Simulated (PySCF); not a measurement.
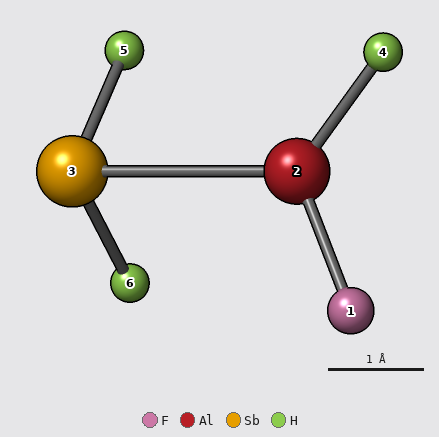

Figure 1. The structure as given in the input (ball-and-stick view, seen at a tilt; atoms are numbered from 1 in the order of the input). Sticks mark near contacts. Bond lengths as drawn: Al–F 1.65 Å, Al–H 1.58 Å, Al–Sb 2.64 Å and H–Sb 1.71 Å.

## Run report: AlSbH3F (charge +1), single-point calculation

The run: single-point calculation of AlSbH3F, charge +1, multiplicity 2. Method and program: CCSD(T)/def2-SVP, UHF, core potentials def2-svp (PySCF 2.14.0).

The geometry is that of the parent species in another charge or spin state. The geometry comes from this level: PBE0-D4/def2-TZVP.

## The input (calc.py)
```python
from pyscf import gto, scf, cc

mol = gto.Mole()
mol.atom = '''
F     -1.114600    -1.632400     1.262300
Al    -0.336100    -1.039300    -0.069800
Sb     1.279900     1.003700     0.334800
H     -0.594800    -1.800700    -1.431700
H      0.842100     1.592000    -1.209900
H     -0.034400     1.812900     1.068100
'''
mol.spin = 1
mol.verbose = 3
mol.ecp = {'Sb': 'def2-svp'}
mol.charge = 1
mol.max_memory = 1860
mol.basis = 'def2-svp'
mol.build()

mf = scf.UHF(mol)
mf.conv_tol = 1e-10
mf.kernel()
if not mf.converged:
    mf = mf.newton().run(mf.mo_coeff, mf.mo_occ)

mycc = cc.CCSD(mf, frozen=10)
mycc.kernel()
e_t = mycc.ccsd_t()
e_tot = mycc.e_tot + e_t
print('Final energy', e_tot)
```

Hardware: 1 thread of Arm Neoverse V2, 112 GiB of memory available, shared host.

Launch command:
```bash
OMP_NUM_THREADS=1 python calc.py
```

## The program's output
```
WARN: HOMO -0.669481697295609 >= LUMO -0.669481697295609

converged SCF energy = -581.954409128617  <S^2> = 0.77797588  2S+1 = 2.0277829
E(UCCSD) = -582.3377236087941  E_corr = -0.3833144801775392
UCCSD(T) correction = -0.00812428807517158
Final energy -582.3458478968693
```

## Summary

| quantity | value |
| --- | --- |
| outcome | converged |
| total energy | −582.345848 hartree |
| SCF energy | −581.954409 hartree |
| correlation energy | −0.391439 hartree |
| (T) correction | −0.008124 hartree |
| basis functions | 73 |
| T1 diagnostic | 0.016 |
| ⟨S²⟩ | 0.778 |
| wall time | 99 s |
| peak memory | 0.73 GiB |

Further notes kept with the run: dipole of an ion depends on the origin.
